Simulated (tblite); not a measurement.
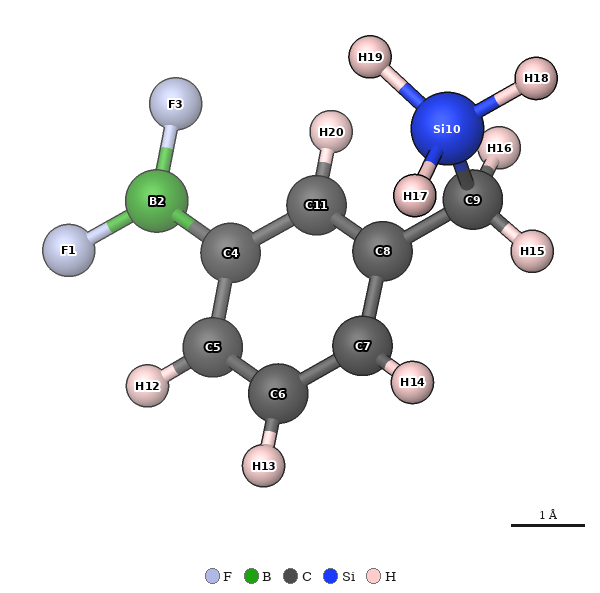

Fig. 1: The input geometry (ball-and-stick view, seen at a tilt; atoms are numbered from 1 in the order of the input). Bond lengths as drawn: B–C 1.57 Å, B–F 1.45 Å, C–C 1.39 to 1.50 Å, C–H 1.07 to 1.12 Å, C–Si 1.88 Å and H–Si 1.47 to 1.48 Å.

## Geometry relaxation of C7H9BF2Si (part 1 of 3)

System: C7H9BF2Si, SMILES FB(F)c1cccc(C[SiH3])c1.
Method: GFN2-xTB geometry optimisation, gas phase (tblite 0.8.0).

It belongs to a series of runs on one base structure; here: H on C replaced by CH2SiH3.

### The input
```
{"job": {"kind": "relax", "xc": "GFN2-xTB", "basis": "xTB"}, "charge": 0, "multiplicity": 1}
F      4.164500     1.511200     0.687200
B      2.815500     1.380600     1.214100
F      2.460700     2.124500     2.405400
C      1.780600     0.427100     0.524600
C      2.141700    -0.308600    -0.604100
C      1.211500    -1.151500    -1.232300
C     -0.072900    -1.275900    -0.713400
C     -0.439600    -0.562900     0.446200
C     -1.837900    -0.684300     0.984600
Si    -2.948200     0.616200     0.210000
C      0.481400     0.287300     1.053100
H      3.133900    -0.224300    -1.030200
H      1.493200    -1.703100    -2.105900
H     -0.778900    -1.931000    -1.207800
H     -2.267400    -1.677300     0.769500
H     -1.848000    -0.540500     2.097700
H     -2.972100     0.426000    -1.248400
H     -4.306400     0.486400     0.746900
H     -2.413500     1.957100     0.517700
H      0.196700     0.853800     1.939900
```

The first line tells a small driver script what to run in tblite; the rest is the geometry in Å.

Launched with:
```bash
OMP_NUM_THREADS=1 python <driver script> task.json out
```

### Log
```
step      E/eV     max force
  0    -872.73216    3.522
  1    -873.11808    2.379
  2    -873.24704    2.954
  3    -873.32923    0.721
  4    -873.35350    0.371
  5    -873.37009    0.167
  6    -873.37163    0.089
  7    -873.37319    0.071
  8    -873.37359    0.057
  9    -873.37432    0.048
 10    -873.37462    0.046
 11    -873.37485    0.043
 12    -873.37500    0.031
 13    -873.37511    0.019
 14    -873.37516    0.016
 15    -873.37519    0.014
 16    -873.37522    0.013
 17    -873.37525    0.014
 18    -873.37528    0.013
 19    -873.37532    0.014
 20    -873.37535    0.012
 21    -873.37538    0.015
 22    -873.37540    0.014
 23    -873.37543    0.012
 24    -873.37546    0.013
 25    -873.37548    0.012
 26    -873.37549    0.008
```

### Trajectory as extended XYZ (Å, eV, eV/Å), 27 frames, from step=0 to step=26
```
20
Properties=species:S:1:pos:R:3:forces:R:3 step=0 energy=-872.73216
F     4.1645    1.5112    0.6872   -3.1590  -0.0380   1.5570
B     2.8155    1.3806    1.2141    1.4050   1.1180   0.9290
F     2.4607    2.1245    2.4054    1.2090  -1.5940  -2.8290
C     1.7806    0.4271    0.5246    0.3490   0.5320   0.6130
C     2.1417   -0.3086   -0.6041   -0.5310  -0.5480  -0.6470
C     1.2115   -1.1515   -1.2323    0.0280   0.5950   0.8400
C    -0.0729   -1.2759   -0.7134    0.4220   0.4080   0.3590
C    -0.4396   -0.5629    0.4462   -0.2370  -0.2710  -0.0990
C    -1.8379   -0.6843    0.9846    0.4100  -0.4780   0.8450
Si   -2.9482    0.6162    0.2100   -0.3600   0.7870  -0.3860
C     0.4814    0.2873    1.0531   -0.0140  -0.1890  -0.3090
H     3.1339   -0.2243   -1.0302   -0.1040   0.0660   0.1790
H     1.4932   -1.7031   -2.1059    0.0830  -0.1240  -0.2130
H    -0.7789   -1.9310   -1.2078   -0.0240   0.0960   0.1470
H    -2.2674   -1.6773    0.7695    0.3240   0.2910   0.1470
H    -1.8480   -0.5405    2.0977    0.1090  -0.2130  -0.8990
H    -2.9721    0.4260   -1.2484    0.0010   0.0010   0.1140
H    -4.3064    0.4864    0.7469    0.0490  -0.0290  -0.0010
H    -2.4135    1.9571    0.5177   -0.0820  -0.2090  -0.0450
H     0.1967    0.8538    1.9399    0.1220  -0.2000  -0.3030
20
Properties=species:S:1:pos:R:3:forces:R:3 step=1 energy=-873.11808
F     4.1194    1.5107    0.7094   -2.0390   0.1410   1.2180
B     2.8356    1.3966    1.2274    0.3430   0.1750   0.2040
F     2.4780    2.1018    2.3649    1.0330  -0.9240  -1.8280
C     1.7856    0.4347    0.5334    0.2240   0.0940   0.0810
C     2.1341   -0.3164   -0.6134    0.0680   0.4450   0.3840
C     1.2119   -1.1430   -1.2203    0.0400  -0.1650  -0.2140
C    -0.0668   -1.2701   -0.7083   -0.2240   0.0720   0.2580
C    -0.4429   -0.5668    0.4448   -0.0940  -0.1420   0.0510
C    -1.8321   -0.6911    0.9966    0.1150  -0.0330   0.0080
Si   -2.9534    0.6274    0.2044   -0.0800   0.2660  -0.1230
C     0.4812    0.2846    1.0487    0.2870  -0.0060  -0.2090
H     3.1324   -0.2233   -1.0276   -0.1580   0.0140   0.1330
H     1.4944   -1.7049   -2.1090   -0.0710   0.1380   0.2150
H    -0.7792   -1.9296   -1.2057    0.1560   0.2190   0.2250
H    -2.2627   -1.6732    0.7716    0.2260   0.0990   0.1240
H    -1.8464   -0.5435    2.0848    0.1290  -0.1440  -0.2840
H    -2.9721    0.4260   -1.2468   -0.0040  -0.0010   0.0280
H    -4.3057    0.4860    0.7469    0.0030  -0.0150   0.0060
H    -2.4147    1.9541    0.5170   -0.0310  -0.0460  -0.0170
H     0.1984    0.8510    1.9356    0.0760  -0.1870  -0.2590
20
Properties=species:S:1:pos:R:3:forces:R:3 step=2 energy=-873.24704
F     4.0426    1.5144    0.7533    1.3560   0.4390  -0.1580
B     2.8538    1.4083    1.2388   -2.0140  -1.7830  -1.2220
F     2.5145    2.0660    2.2962    0.1150   0.8740   1.0740
C     1.7940    0.4406    0.5394   -0.0530  -0.0710  -0.0390
C     2.1328   -0.3072   -0.6064   -0.0940   0.0710   0.0760
C     1.2132   -1.1440   -1.2212   -0.1060   0.2490   0.3630
C    -0.0706   -1.2656   -0.6989    0.2240  -0.1140  -0.2140
C    -0.4470   -0.5724    0.4456    0.2900   0.2360   0.2730
C    -1.8263   -0.6950    1.0020   -0.1400   0.3210  -0.5540
Si   -2.9578    0.6397    0.1986    0.0970  -0.2070   0.0890
C     0.4892    0.2833    1.0409    0.0830  -0.0630  -0.1060
H     3.1274   -0.2225   -1.0228   -0.0220   0.0450   0.0810
H     1.4929   -1.7018   -2.1042   -0.0170   0.0390   0.0550
H    -0.7750   -1.9229   -1.1985    0.0140   0.0880   0.1400
H    -2.2544   -1.6686    0.7759    0.0910  -0.1220   0.0470
H    -1.8421   -0.5489    2.0714    0.1210  -0.0380   0.2910
H    -2.9722    0.4260   -1.2453   -0.0120   0.0030  -0.0660
H    -4.3053    0.4854    0.7471   -0.0210   0.0020   0.0060
H    -2.4161    1.9515    0.5163    0.0330   0.1440   0.0180
H     0.2013    0.8445    1.9264    0.0540  -0.1150  -0.1560
20
Properties=species:S:1:pos:R:3:forces:R:3 step=3 energy=-873.32923
F     4.0657    1.5176    0.7454   -0.2980   0.2090   0.4100
B     2.8338    1.3912    1.2266   -0.4630  -0.4670  -0.2950
F     2.5100    2.0789    2.3156    0.4300  -0.0230  -0.2880
C     1.7923    0.4392    0.5383   -0.1160  -0.1820  -0.1400
C     2.1320   -0.3083   -0.6071    0.0420   0.1670   0.1240
C     1.2121   -1.1415   -1.2176    0.0130   0.0170   0.0070
C    -0.0679   -1.2672   -0.7021   -0.0040   0.0220   0.0890
C    -0.4439   -0.5696    0.4479    0.1260   0.0200   0.0340
C    -1.8283   -0.6917    0.9966   -0.0210   0.1740  -0.1940
Si   -2.9564    0.6362    0.2002    0.0220  -0.0290   0.0100
C     0.4886    0.2828    1.0412    0.0530  -0.0100  -0.0260
H     3.1280   -0.2223   -1.0228   -0.0660   0.0370   0.0940
H     1.4931   -1.7020   -2.1046   -0.0440   0.1130   0.1650
H    -0.7755   -1.9232   -1.1984    0.0320   0.0920   0.1340
H    -2.2548   -1.6703    0.7757    0.1330  -0.0410   0.0480
H    -1.8417   -0.5485    2.0757    0.1090  -0.0640   0.0100
H    -2.9723    0.4260   -1.2461   -0.0100   0.0030  -0.0370
H    -4.3056    0.4855    0.7471   -0.0060  -0.0040   0.0050
H    -2.4156    1.9531    0.5165    0.0090   0.0740   0.0040
H     0.2013    0.8444    1.9264    0.0600  -0.1110  -0.1550
20
Properties=species:S:1:pos:R:3:forces:R:3 step=4 energy=-873.35350
F     4.0583    1.5221    0.7546   -0.2180   0.1320   0.2700
B     2.8237    1.3812    1.2204   -0.2060  -0.2080  -0.1110
F     2.5196    2.0776    2.3082    0.2810  -0.0290  -0.2100
C     1.7912    0.4373    0.5372   -0.1820  -0.2110  -0.1500
C     2.1315   -0.3061   -0.6059    0.0560   0.0780   0.0260
C     1.2120   -1.1396   -1.2152    0.0300  -0.0270  -0.0590
C    -0.0668   -1.2664   -0.7006   -0.0170   0.0190   0.0900
C    -0.4417   -0.5692    0.4490    0.0300  -0.0020  -0.0040
C    -1.8283   -0.6891    0.9935    0.0160   0.1020  -0.0870
Si   -2.9564    0.6367    0.1999    0.0070  -0.0010  -0.0020
C     0.4899    0.2822    1.0398   -0.0110  -0.0250   0.0040
H     3.1266   -0.2214   -1.0208   -0.0300   0.0450   0.0770
H     1.4924   -1.7003   -2.1021   -0.0380   0.1120   0.1580
H    -0.7749   -1.9212   -1.1956    0.0190   0.0700   0.1140
H    -2.2519   -1.6707    0.7769    0.1300  -0.0150   0.0290
H    -1.8395   -0.5500    2.0750    0.0960  -0.0460  -0.0330
H    -2.9725    0.4260   -1.2466   -0.0100   0.0060  -0.0340
H    -4.3056    0.4854    0.7472   -0.0010  -0.0040   0.0030
H    -2.4155    1.9542    0.5165    0.0040   0.0640   0.0010
H     0.2026    0.8420    1.9230    0.0450  -0.0590  -0.0810
20
Properties=species:S:1:pos:R:3:forces:R:3 step=5 energy=-873.37009
F     4.0454    1.5295    0.7702   -0.0110   0.0110   0.0090
B     2.8094    1.3669    1.2124    0.0620   0.0550   0.0620
F     2.5358    2.0754    2.2954    0.0080   0.0180   0.0080
C     1.7856    0.4308    0.5333   -0.1110  -0.1090  -0.0600
C     2.1317   -0.3036   -0.6055   -0.0130  -0.0990  -0.1260
C     1.2127   -1.1378   -1.2133   -0.0230  -0.0060  -0.0020
C    -0.0653   -1.2651   -0.6970    0.0390  -0.0040   0.0160
C    -0.4396   -0.5689    0.4502   -0.0850  -0.0070  -0.0240
C    -1.8272   -0.6848    0.9895    0.0200  -0.0090   0.0140
Si   -2.9568    0.6381    0.1990   -0.0020   0.0270  -0.0140
C     0.4904    0.2805    1.0381   -0.1210  -0.0650   0.0200
H     3.1248   -0.2194   -1.0168    0.0630   0.0590   0.0320
H     1.4911   -1.6961   -2.0963   -0.0010   0.0260   0.0230
H    -0.7740   -1.9175   -1.1898   -0.0150   0.0210   0.0720
H    -2.2453   -1.6710    0.7788    0.1080   0.0140  -0.0020
H    -1.8348   -0.5527    2.0725    0.0760  -0.0070  -0.0380
H    -2.9729    0.4263   -1.2478   -0.0100   0.0110  -0.0250
H    -4.3057    0.4852    0.7474    0.0060  -0.0030   0.0010
H    -2.4155    1.9567    0.5165   -0.0060   0.0420  -0.0060
H     0.2051    0.8382    1.9178    0.0170   0.0230   0.0400
20
Properties=species:S:1:pos:R:3:forces:R:3 step=6 energy=-873.37163
F     4.0445    1.5303    0.7714    0.0120   0.0040  -0.0110
B     2.8090    1.3664    1.2125    0.0200   0.0210   0.0350
F     2.5370    2.0756    2.2948   -0.0130   0.0240   0.0270
C     1.7837    0.4287    0.5321   -0.0570  -0.0610  -0.0240
C     2.1316   -0.3046   -0.6071    0.0020  -0.0480  -0.0640
C     1.2124   -1.1378   -1.2133   -0.0210  -0.0260  -0.0260
C    -0.0647   -1.2651   -0.6966    0.0020  -0.0050   0.0230
C    -0.4407   -0.5690    0.4500   -0.0690  -0.0130  -0.0340
C    -1.8269   -0.6845    0.9893    0.0000  -0.0070   0.0130
Si   -2.9568    0.6385    0.1988   -0.0010   0.0270  -0.0130
C     0.4888    0.2794    1.0383   -0.0700  -0.0400   0.0160
H     3.1256   -0.2184   -1.0161    0.0530   0.0510   0.0250
H     1.4909   -1.6954   -2.0955   -0.0010   0.0040  -0.0050
H    -0.7741   -1.9169   -1.1884   -0.0180   0.0100   0.0590
H    -2.2434   -1.6709    0.7789    0.0890  -0.0010  -0.0070
H    -1.8333   -0.5530    2.0719    0.0710  -0.0020  -0.0260
H    -2.9731    0.4264   -1.2483   -0.0100   0.0120  -0.0190
H    -4.3056    0.4851    0.7474    0.0070  -0.0020   0.0010
H    -2.4155    1.9575    0.5164   -0.0080   0.0350  -0.0080
H     0.2055    0.8383    1.9180    0.0130   0.0180   0.0370
20
Properties=species:S:1:pos:R:3:forces:R:3 step=7 energy=-873.37319
F     4.0441    1.5313    0.7724   -0.0060  -0.0100  -0.0170
B     2.8082    1.3657    1.2131   -0.0220  -0.0170   0.0030
F     2.5381    2.0767    2.2950   -0.0270   0.0050   0.0130
C     1.7804    0.4251    0.5303    0.0220   0.0160   0.0380
C     2.1317   -0.3065   -0.6099   -0.0060   0.0070   0.0150
C     1.2115   -1.1388   -1.2142   -0.0010  -0.0080  -0.0060
C    -0.0644   -1.2653   -0.6954   -0.0190  -0.0240  -0.0150
C    -0.4433   -0.5694    0.4488   -0.0110   0.0250   0.0080
C    -1.8269   -0.6842    0.9891   -0.0290   0.0040  -0.0090
Si   -2.9567    0.6396    0.1983    0.0000   0.0200  -0.0100
C     0.4856    0.2774    1.0389    0.0160  -0.0040  -0.0030
H     3.1277   -0.2160   -1.0146    0.0210   0.0330   0.0160
H     1.4907   -1.6947   -2.0949   -0.0020  -0.0390  -0.0590
H    -0.7747   -1.9161   -1.1852   -0.0320  -0.0160   0.0330
H    -2.2388   -1.6709    0.7788    0.0450  -0.0330  -0.0110
H    -1.8298   -0.5534    2.0708    0.0570   0.0060   0.0060
H    -2.9736    0.4269   -1.2493   -0.0080   0.0140  -0.0090
H    -4.3053    0.4850    0.7474    0.0090   0.0000   0.0000
H    -2.4158    1.9594    0.5161   -0.0110   0.0220  -0.0110
H     0.2063    0.8388    1.9190    0.0050  -0.0020   0.0170
20
Properties=species:S:1:pos:R:3:forces:R:3 step=8 energy=-873.37359
F     4.0438    1.5313    0.7724   -0.0140  -0.0120  -0.0150
B     2.8079    1.3654    1.2134   -0.0230  -0.0180   0.0010
F     2.5379    2.0770    2.2952   -0.0270  -0.0010   0.0060
C     1.7799    0.4244    0.5305    0.0330   0.0150   0.0300
C     2.1316   -0.3069   -0.6104    0.0040   0.0260   0.0360
C     1.2112   -1.1391   -1.2145    0.0020  -0.0170  -0.0190
C    -0.0646   -1.2657   -0.6954   -0.0160  -0.0040   0.0040
C    -0.4442   -0.5690    0.4486    0.0100   0.0130  -0.0120
C    -1.8273   -0.6841    0.9889   -0.0210   0.0070  -0.0070
Si   -2.9567    0.6402    0.1980   -0.0010   0.0150  -0.0080
C     0.4849    0.2769    1.0390    0.0270   0.0150   0.0090
H     3.1286   -0.2148   -1.0140   -0.0010   0.0250   0.0180
H     1.4907   -1.6951   -2.0957   -0.0080  -0.0320  -0.0460
H    -0.7754   -1.9161   -1.1839   -0.0370  -0.0270   0.0210
H    -2.2370   -1.6715    0.7787    0.0310  -0.0350  -0.0090
H    -1.8281   -0.5534    2.0706    0.0460   0.0070   0.0070
H    -2.9738    0.4273   -1.2497   -0.0070   0.0140  -0.0060
H    -4.3051    0.4850    0.7475    0.0080   0.0010  -0.0010
H    -2.4161    1.9602    0.5159   -0.0110   0.0190  -0.0110
H     0.2065    0.8388    1.9196    0.0050  -0.0120   0.0050
```

The GFN2-xTB geometry optimisation behind this (20 atoms in its input) needed 0.75 s on one thread of Intel Xeon at 2.5 GHz, with a peak memory of 0.18 GiB. The host was shared with other jobs.
